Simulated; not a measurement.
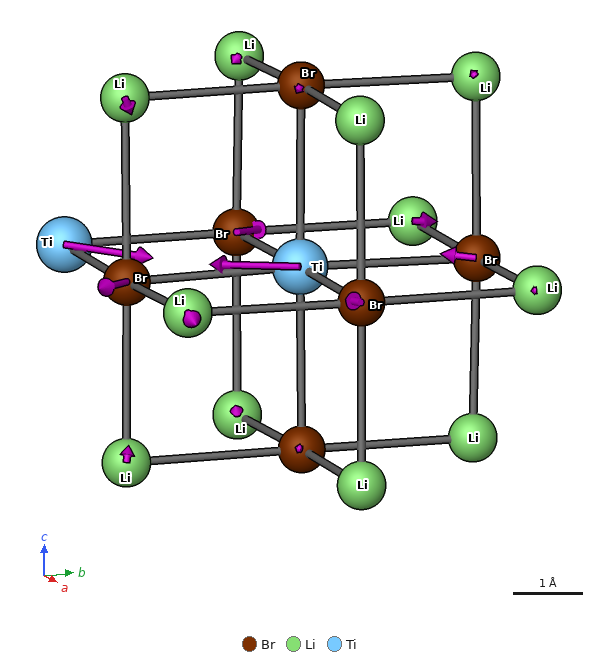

A relaxation of a defect cell of composition Br32Li30Ti2. The starting structure is drawn; purple arrows show the displacements, 3 times their true length.

The picture is a ball-and-stick view of the atoms within 4.2 Å of the atom that moves most (axes of the cell of the calculation (origin shifted)), seen slightly off an axis.

These are results of an electronic-structure code, DFT, PBEsol, PAW, plane waves, not measurements. Settings: plane-wave cutoff 420 eV; k-point mesh 1 × 1 × 1; mesh shifted by (0.25, 0.25, 0.25); collinear spin; atoms relaxed in a fixed cell; force threshold 0.03 eV/Å; at most 80 steps.

Question: Atoms of which element are displaced furthest, and by how much?

Answer: Titanium: up to 0.49 Å, against 0.32 Å for bromine.

Question: What did the optimiser do to the structure, and how much energy did it gain?

Answer: After 7 geometry steps the energy has fallen by 0.417 eV per cell of the calculation. The largest force component goes from 0.34 to 0.012 eV/Å. The largest move is that of a Ti atom, 0.49 Å along [−1 −1 0]. By element the largest moves are Ti 0.49 Å, Br 0.32 Å, Li 0.19 Å. The cell stays as it was. Among the contacts that change: Ti–Ti 3.815 → 2.837 Å, Br–Ti 2.715 → 2.930 Å, Br–Ti 2.720 → 2.619 Å, Br–Li 2.748 → 2.651 Å. New bonds form, among them: Ti–Ti (3.82 → 2.84 Å). Among the angles between lasting bonds that change: Br–Ti–Br 89.3° → 114.4°, Br–Ti–Br 179.1° → 159.7°, Br–Ti–Br 179.1° → 161.9°. The program noted that the starting moments weren't kept.

The run behind this (64 atoms in its input, 3 SCF iterations) needed 10 s of wall time on one NVIDIA GB200 GPU, with 8 threads of Arm Neoverse V2. Launch command: `dft run in.yaml --threads 8 --pin off --max-ram 118750MiB --runs-dir r --events-out ev --progress --plain --backend cuda --devices 0, --max-vram 170GiB`. The host was shared with other jobs. The program was a development build.
